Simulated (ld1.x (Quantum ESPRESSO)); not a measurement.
**Te: generating and testing a TM potential**

Task: generate the file, and judge it by its errors in other configurations, its logarithmic derivatives, its ghosts and its cutoff.

Method: ld1.x (Quantum ESPRESSO) 7.5, PBE, scalar-relativistic.

### Step 1. Settings

The settings as typed:

```json
{"element": "tellurium (Te, Z = 52)", "type": "norm-conserving Troullier–Martins (Kleinman–Bylander form)", "frozen core": "[Kr]", "valence charge": "16", "reference configuration": "4d10 5s2 5p4", "partial waves": "5s (bound): rc 1.65 bohr; 5p (bound): rc 1.80 bohr; 4d (bound): rc 1.00 bohr", "local potential": "the d channel", "core correction": "not asked for"}
```

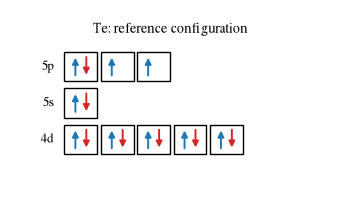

The outer shells as boxes. The arrows follow Hund's rule for the drawing; the calculation itself is spin-unpolarised.

The nodes and maxima of the atom's own shells, from an earlier all-electron run, set the scale for the radii.

All-electron outer shells of the reference configuration (PBE, scalar-relativistic, ld1.x):

```
shell  level (eV)  outermost node (bohr)  outermost maximum (bohr)
   4s     -164.39                   0.38                      0.70
   4p     -114.41                   0.38                      0.74
   4d      -41.65                   0.36                      0.81
   5s      -15.11                   0.91                      1.80
   5p       -5.95                   1.00                      2.17
```

### Step 2. The generation run

Contents of Te.in:

```
 &input
   title='Te', zed=52., rel=1, dft='PBE', iswitch=3,
   config='[Kr] 4d10 5s2 5p4',
   nld=3, rlderiv=1.95, eminld=-5.0, emaxld=5.0, deld=0.02
 /
 &inputp
   pseudotype=2, tm=.true., lloc=2,
   nlcc=.false.,
   file_pseudopw='Te.UPF', file_wfcaegen='ae.wfc', file_wfcncgen='nc.wfc', file_beta='beta', file_chi='chi'
 /
3
5S  1  0   2.00   0.00  1.65  1.65  0.0
5P  2  1   4.00   0.00  1.80  1.80  0.0
4D  3  2  10.00   0.00  1.00  1.00  0.0
 &test
   configts(1)='4d10 5s2 5p4'
 /
```

The run is started by

```
ld1.x < Te.in > Te.out
```

What the program wrote to Te.out (without the banner and most projector matrices):

```text
     Program LD1 v.7.5
     --------------------------- All-electron run ----------------------------

     Te
     scalar relativistic calculation

     atomic number is 52.00
     dft =PBE   lsd =0 sic =0 latt =0  beta=0.20 tr2=1.0E-14
     Exchange-correlation= PBE
                           (   1   4   3   4   0   0   0)
     mesh =1245 r(mesh) =  99.36066 a.u. xmin = -7.00 dx = 0.01250
     1 Ry =  13.60569312 eV, c = 137.03599908

     n l     nl                  e(Ry)          e(Ha)          e(eV)
     1 0     1S 1( 2.00)     -2324.7109     -1162.3555    -31629.3034
     2 0     2S 1( 2.00)      -356.4935      -178.2468     -4850.3414
     2 1     2P 1( 6.00)      -320.0125      -160.0062     -4353.9918
     3 0     3S 1( 2.00)       -70.9437       -35.4718      -965.2379
     3 1     3P 1( 6.00)       -59.0864       -29.5432      -803.9118
     4 0     4S 1( 2.00)       -12.0823        -6.0411      -164.3877
     4 1     4P 1( 6.00)        -8.4089        -4.2045      -114.4091
     3 2     3D 1(10.00)       -41.1631       -20.5816      -560.0531
     4 2     4D 1(10.00)        -3.0615        -1.5307       -41.6533
     5 0     5S 1( 2.00)        -1.1104        -0.5552       -15.1083
     5 1     5P 1( 4.00)        -0.4375        -0.2188        -5.9531

     final scf error:  2.9E-15 reached in  25 iterations

     Etot =  -13588.969734 Ry,   -6794.484867 Ha, -184887.352059 eV

     Ekin =   14238.138353 Ry,    7119.069177 Ha,  193719.741078 eV
     Encl =  -32872.472217 Ry,  -16436.236108 Ha, -447252.769178 eV
     Eh   =    5396.402958 Ry,    2698.201479 Ha,   73421.802621 eV
     Exc  =    -351.038829 Ry,    -175.519414 Ha,   -4776.126579 eV

     normalization and overlap integrals

     s(1S/1S) =  1.000000  <r> =   0.0278  <r2> =    0.0010  r(max) =   0.0178
     s(2S/2S) =  1.000000  <r> =   0.1198  <r2> =    0.0169  r(max) =   0.1014
     s(2P/2P) =  1.000000  <r> =   0.1048  <r2> =    0.0134  r(max) =   0.0810
     s(3S/3S) =  1.000000  <r> =   0.3221  <r2> =    0.1186  r(max) =   0.2934
     s(3P/3P) =  1.000000  <r> =   0.3202  <r2> =    0.1189  r(max) =   0.2861
     s(4S/4S) =  1.000000  <r> =   0.7646  <r2> =    0.6608  r(max) =   0.7038
     s(4P/4P) =  1.000000  <r> =   0.8211  <r2> =    0.7688  r(max) =   0.7399
     s(3D/3D) =  1.000000  <r> =   0.2968  <r2> =    0.1043  r(max) =   0.2372
     s(4D/4D) =  1.000000  <r> =   0.9718  <r2> =    1.1108  r(max) =   0.8076
     s(5S/5S) =  1.000000  <r> =   2.0856  <r2> =    4.9430  r(max) =   1.7972
     s(5P/5P) =  1.000000  <r> =   2.6718  <r2> =    8.2888  r(max) =   2.1679

     ------------------------ End of All-electron run ------------------------

     --------------------- Generating NC pseudopotential ---------------------

      Generating local pot.: lloc=2, matching radius rcloc =   1.0000

      Wfc   5S  rcut= 1.647  Using Troullier-Martins method

      Wfc   5P  rcut= 1.820  Using Troullier-Martins method

     ------------------- End of pseudopotential generation -------------------

     [... the all-electron block is printed once more ...]


     Computing logarithmic derivative in   1.94941
     Computing logarithmic derivative in   1.94941
     Computing the partial wave expansion
     R is outside the sphere for l=    0 j= 0.00
     R is outside the sphere for l=    1 j= 0.00
       no projector for channel:   2

     ---------------------- Testing the pseudopotential ----------------------

     Te
     scalar relativistic calculation

     atomic number is 52.00   valence charge is 16.00
     dft =PBE   lsd =0 sic =0 latt =0  beta=0.20 tr2=1.0E-14
     mesh =1245 r(mesh) =  99.36066 xmin = -7.00 dx = 0.01250

     n l     nl             e AE (Ry)        e PS (Ry)    De AE-PS (Ry)
     3 2     4D   1(10.00)       -3.06146       -3.06150        0.00004
     1 0     5S   1( 2.00)       -1.11044       -1.11044        0.00000
     2 1     5P   1( 4.00)       -0.43754       -0.43754       -0.00000

     eps = 3.7E-15  iter = 29

     Etot =  -13588.969734 Ry,   -6794.484867 Ha, -184887.352059 eV
     Etotps =  -188.741139 Ry,     -94.370569 Ha,   -2567.954011 eV

     Ekin =     129.375956 Ry,      64.687978 Ha,    1760.249558 eV
     Encl =    -463.502347 Ry,    -231.751174 Ha,   -6306.270698 eV
     Ehrt =     160.130306 Ry,      80.065153 Ha,    2178.683802 eV
     Ecxc =     -19.879669 Ry,      -9.939835 Ha,    -270.476682 eV
     Epseu=       5.134616 Ry,       2.567308 Ha,      69.860009 eV

     ---------------------- End of pseudopotential test ----------------------
```

Run time: 1.9 s. Hardware: 1 thread of Neoverse-V1, shared host. This counts the later configuration tests of the new file too.

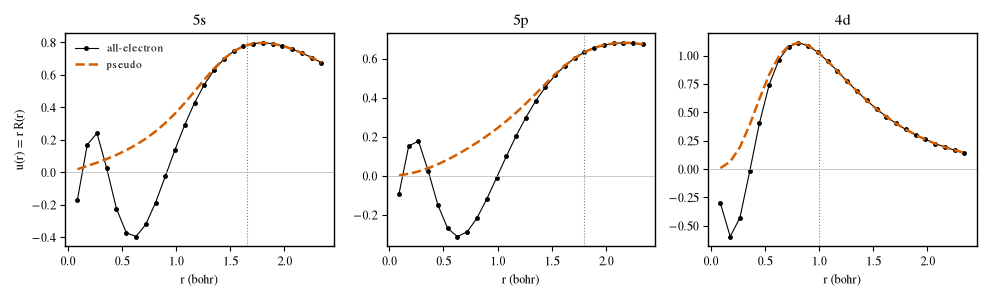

All-electron and pseudo partial waves (5s, 5p, 4d), with the matching radii dotted. The curves join 26 sampled radii, too few to resolve the innermost nodes.

### Step 3. Testing the new file in other configurations

Contents of Te.test.in:

```
 &input
   title='Te', zed=52., rel=1, dft='PBE', iswitch=2,
   config='[Kr] 4d10 5s2 5p4'
 /
 &test
   file_pseudo='Te.UPF', nconf=8,
   configts(1)='4d10 5s2 5p4',
   configts(2)='4d10 5s2 5p3',
   configts(3)='4d10 5s2 5p2',
   configts(4)='4d10 5s2 5p1',
   configts(5)='4d10 5s2 5p4.3',
   configts(6)='4d9 5s2 5p4',
   configts(7)='4d10 5s2 5p3.5',
   configts(8)='4d10 5s1 5p5'
 /
```

The run is started by

```
ld1.x < Te.test.in > Te.test.out
```

Te.test.out, the pseudopotential blocks:

```text
     ---------------------- Testing the pseudopotential ----------------------

     Te
     scalar relativistic calculation

     atomic number is 52.00   valence charge is 16.00
     dft =PBE   lsd =0 sic =0 latt =0  beta=0.20 tr2=1.0E-14
     mesh =1245 r(mesh) =  99.36066 xmin = -7.00 dx = 0.01250

     n l     nl             e AE (Ry)        e PS (Ry)    De AE-PS (Ry)
     3 2     4D   1(10.00)       -3.06146       -3.06150        0.00004
     1 0     5S   1( 2.00)       -1.11044       -1.11044        0.00000
     2 1     5P   1( 4.00)       -0.43754       -0.43754       -0.00000

     eps = 3.7E-15  iter = 29

     Etot =  -13588.969734 Ry,   -6794.484867 Ha, -184887.352059 eV
     Etotps =  -188.741139 Ry,     -94.370569 Ha,   -2567.954011 eV

     Ekin =     129.375956 Ry,      64.687978 Ha,    1760.249558 eV
     Encl =    -463.502347 Ry,    -231.751174 Ha,   -6306.270698 eV
     Ehrt =     160.130306 Ry,      80.065153 Ha,    2178.683802 eV
     Ecxc =     -19.879669 Ry,      -9.939835 Ha,    -270.476682 eV
     Epseu=       5.134616 Ry,       2.567308 Ha,      69.860009 eV

     ---------------------- End of pseudopotential test ----------------------

     ---------------------- Testing the pseudopotential ----------------------

     Te
     [...]
     n l     nl             e AE (Ry)        e PS (Ry)    De AE-PS (Ry)
     3 2     4D   1(10.00)       -3.72467       -3.72109       -0.00359
     1 0     5S   1( 2.00)       -1.72300       -1.72255       -0.00046
     2 1     5P   1( 3.00)       -1.00564       -1.00542       -0.00023

     eps = 4.0E-15  iter = 35

     Etot =  -13588.254684 Ry,   -6794.127342 Ha, -184877.623306 eV
     Etotps =  -188.026004 Ry,     -94.013002 Ha,   -2558.224106 eV
     dEtot_ae =       0.715050 Ry
     dEtot_ps =       0.715135 Ry,   Delta E=      -0.000085 Ry

     [...]
     ---------------------- End of pseudopotential test ----------------------

     ---------------------- Testing the pseudopotential ----------------------

     Te
     [...]
     n l     nl             e AE (Ry)        e PS (Ry)    De AE-PS (Ry)
     3 2     4D   1(10.00)       -4.48250       -4.47264       -0.00985  !
     1 0     5S   1( 2.00)       -2.40445       -2.40309       -0.00136
     2 1     5P   1( 2.00)       -1.63930       -1.63851       -0.00079

     eps = 1.0E-14  iter = 23

     Etot =  -13586.937253 Ry,   -6793.468626 Ha, -184859.698745 eV
     Etotps =  -186.708698 Ry,     -93.354349 Ha,   -2540.301248 eV
     dEtot_ae =       2.032481 Ry
     dEtot_ps =       2.032441 Ry,   Delta E=       0.000041 Ry

     [...]
     ---------------------- End of pseudopotential test ----------------------

     ---------------------- Testing the pseudopotential ----------------------

     Te
     [...]
     n l     nl             e AE (Ry)        e PS (Ry)    De AE-PS (Ry)
     3 2     4D   1(10.00)       -5.31680       -5.29773       -0.01907  !
     1 0     5S   1( 2.00)       -3.13782       -3.13481       -0.00300
     2 1     5P   1( 1.00)       -2.32305       -2.32099       -0.00205

     eps = 3.8E-15  iter = 23

     Etot =  -13584.960316 Ry,   -6792.480158 Ha, -184832.801151 eV
     Etotps =  -184.732573 Ry,     -92.366286 Ha,   -2513.414696 eV
     dEtot_ae =       4.009418 Ry
     dEtot_ps =       4.008566 Ry,   Delta E=       0.000852 Ry

     [...]
     ---------------------- End of pseudopotential test ----------------------

     ---------------------- Testing the pseudopotential ----------------------

     Te
     [...]
     n l     nl             e AE (Ry)        e PS (Ry)    De AE-PS (Ry)
     3 2     4D   1(10.00)       -2.88558       -2.88624        0.00066
     1 0     5S   1( 2.00)       -0.94445       -0.94453        0.00008
     2 1     5P   1( 4.30)       -0.28375       -0.28377        0.00002

     eps = 9.1E-15  iter = 28

     Etot =  -13589.077671 Ry,   -6794.538835 Ha, -184888.820609 eV
     Etotps =  -188.849110 Ry,     -94.424555 Ha,   -2569.423038 eV
     dEtot_ae =      -0.107936 Ry
     dEtot_ps =      -0.107972 Ry,   Delta E=       0.000035 Ry

     [...]
     ---------------------- End of pseudopotential test ----------------------

     ---------------------- Testing the pseudopotential ----------------------

     Te
     [...]
     n l     nl             e AE (Ry)        e PS (Ry)    De AE-PS (Ry)
     3 2     4D   1( 9.00)       -4.20658       -4.23910        0.03252  !
     1 0     5S   1( 2.00)       -1.88482       -1.88240       -0.00242
     2 1     5P   1( 4.00)       -1.11336       -1.10787       -0.00550  !

     eps = 4.6E-15  iter = 24

     Etot =  -13585.349634 Ry,   -6792.674817 Ha, -184838.098092 eV
     Etotps =  -185.103544 Ry,     -92.551772 Ha,   -2518.462022 eV
     dEtot_ae =       3.620100 Ry
     dEtot_ps =       3.637594 Ry,   Delta E=      -0.017494 Ry

     [...]
     ---------------------- End of pseudopotential test ----------------------

     ---------------------- Testing the pseudopotential ----------------------

     Te
     [...]
     n l     nl             e AE (Ry)        e PS (Ry)    De AE-PS (Ry)
     3 2     4D   1(10.00)       -3.37963       -3.37817       -0.00146
     1 0     5S   1( 2.00)       -1.40661       -1.40642       -0.00018
     2 1     5P   1( 3.50)       -0.71205       -0.71197       -0.00008

     eps = 3.1E-15  iter = 29

     Etot =  -13588.683276 Ry,   -6794.341638 Ha, -184883.454598 eV
     Etotps =  -188.454628 Ry,     -94.227314 Ha,   -2564.055841 eV
     dEtot_ae =       0.286458 Ry
     dEtot_ps =       0.286510 Ry,   Delta E=      -0.000052 Ry

     [...]
     ---------------------- End of pseudopotential test ----------------------

     ---------------------- Testing the pseudopotential ----------------------

     Te
     [...]
     n l     nl             e AE (Ry)        e PS (Ry)    De AE-PS (Ry)
     3 2     4D   1(10.00)       -3.16026       -3.16170        0.00144
     1 0     5S   1( 1.00)       -1.16552       -1.16531       -0.00022
     2 1     5P   1( 5.00)       -0.47804       -0.47786       -0.00018

     eps = 9.5E-15  iter = 24

     Etot =  -13588.289507 Ry,   -6794.144754 Ha, -184878.097105 eV
     Etotps =  -188.060879 Ry,     -94.030440 Ha,   -2558.698611 eV
     dEtot_ae =       0.680227 Ry
     dEtot_ps =       0.680259 Ry,   Delta E=      -0.000033 Ry

     [...]
     ---------------------- End of pseudopotential test ----------------------
```

Energies count from the reference configuration 4d10 5s2 5p4; the error is all-electron less pseudo.

```tsv
valence configuration	charge	ΔE all-electron (eV)	error AE − PS (meV)
4d10 5s2 5p3	+1	9.729	-1.2
4d10 5s2 5p2	+2	27.653	+0.6
4d10 5s2 5p1	+3	54.551	+12
4d10 5s2 5p4.3	-0.3	-1.469	+0.5
4d9 5s2 5p4	+1	49.254	-238
4d10 5s2 5p3.5	+0.5	3.897	-0.7
4d10 5s1 5p5	0	9.255	-0.4
```

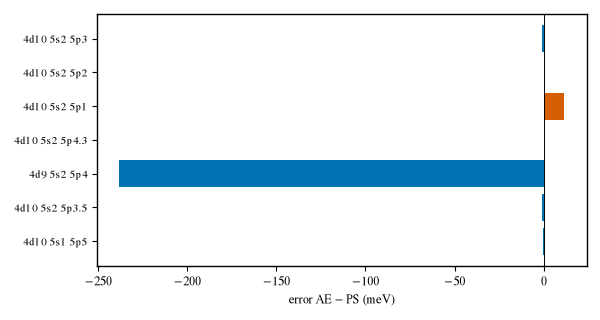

Error of the potential in each test configuration.

### Step 4. Logarithmic derivatives

Taken from the files of the generation run. The phase is arctan(r·u′/u) with u = r·R, unwrapped, with energies in Ry. A pole is an energy at which the radial function vanishes at the test radius. The pseudo phase is shifted by a multiple of π to meet the all-electron one at the reference energy. Levels narrower than the energy grid can be missing from the poles. The last column is the largest difference on the grid between −1 and +1 Ry.

| channel | radius (bohr) | reference (Ry) | poles AE | poles PS | window around the reference with phases within 0.05 rad (Ry) | largest difference near zero (rad) |
| --- | --- | --- | --- | --- | --- | --- |
| s | 1.95 | -1.11 | 2.98 | 2.30 | below 2.6 | 0.019 |
| p | 1.95 | -0.44 | none | 4.38 | the whole range | 0.013 |
| d | 1.95 | -3.06 | -2.78 | -2.78 | the whole range | 0.001 |

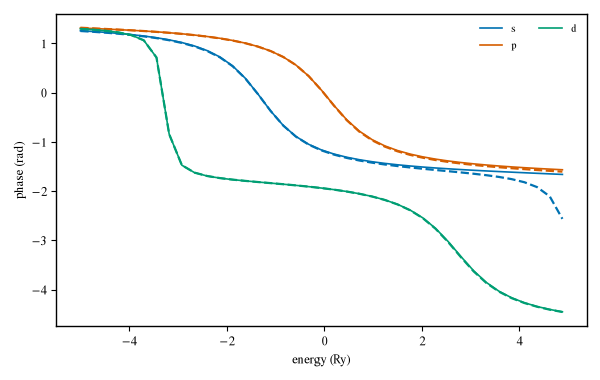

All-electron (solid) and pseudo (dashed) phases against energy.

### Step 5. Plane-wave convergence, by spherical Bessel functions

A separate test, outside the generator: the pseudo-atom's Hamiltonian at the reference potential is diagonalised in spherical Bessel functions j_l(qr) that vanish at 20 bohr, with q² up to the cutoff.

All-electron valence levels (Ry): 5s -1.1104, 5p -0.4375, 4d -3.0615. The lowest levels of each channel (Ry) by cutoff; the last column sums, over occupied levels, occupation times the distance from the level at 400 Ry. A positive value at high cutoff is not a bound level.

```
cutoff (Ry)      s #1     s #2     p #1     p #2     d #1    f #1  Σ f·Δε (mRy)
          8   -1.3553  -1.0149  -0.4262   0.0255  -0.1200  0.1128       29651.7
         15   -7.0186  -1.0907  -0.4374   0.0252  -0.6256  0.1128       24399.3
         21  -11.8007  -1.0997  -0.4448   0.0251  -1.2352  0.1128       18313.0
         35  -15.8799  -1.1093  -3.9038  -0.4371  -2.1906  0.1128        8713.2
         50  -16.9770  -1.1098  -5.3265  -0.4373  -2.7763  0.1128        2854.5
         60  -17.1184  -1.1102  -5.6649  -0.4374  -2.9219  0.1128        1397.4
         90  -17.2001  -1.1104  -5.9595  -0.4375  -3.0513  0.1128         101.8
        120  -17.2017  -1.1104  -5.9794  -0.4375  -3.0610  0.1128           4.6
        160  -17.2037  -1.1104  -5.9796  -0.4375  -3.0614  0.1128           1.2
        180  -17.2040  -1.1104  -5.9798  -0.4375  -3.0614  0.1128           0.9
        230  -17.2042  -1.1104  -5.9801  -0.4375  -3.0615  0.1128           0.2
        400  -17.2042  -1.1104  -5.9802  -0.4375  -3.0615  0.1128           0.0
```

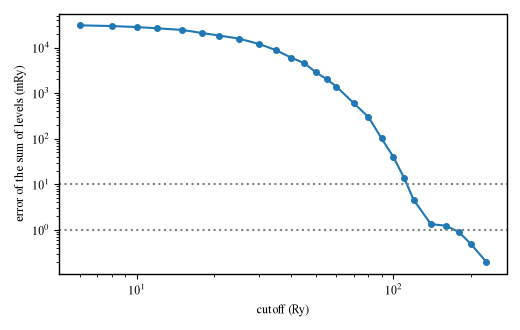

Occupation-weighted error of the valence levels against the cutoff; the dotted lines mark 10 and 1 mRy.

The sum stays within 10 mRy from 120 Ry and within 1 mRy from 180 Ry. The sum leaves out empty levels, which can need more. Ghost test: ghost states, bound below the all-electron valence or empty levels of the same l: s at -234.1 eV, p at -81.4 eV.

### Step 6. What came out

```
                                                quantity                            value
               cutoffs for 10 and 1 mRy, occupied levels                120 Ry and 180 Ry
                                            bound ghosts  s at -234.08 eV, p at -81.36 eV
                            largest test error (AE − PS)        -238 meV, for 4d9 5s2 5p4
largest phase difference near zero energy, channels read                        0.019 rad
```

It has a bound ghost (s, p), a state that the atom doesn't have, and that rules the file out. The worst unpolarised test, 4d9 5s2 5p4, is off by 238 meV on 49.3 eV; by total energies transferability rates as poor. That test lies far up in energy; among those under 40 eV, nearer to bonding, the largest error is 1.2 meV. By its cutoff, 120 Ry for the looser tolerance, it is hard. The slowest occupied level is 4d: taken alone it needs 120 Ry to come within 1 mRy, against 40 Ry for 5s. Near zero energy the phases of the channels with partial waves agree within 0.019 rad. These are tests on the free atom; a crystal test is still owed.
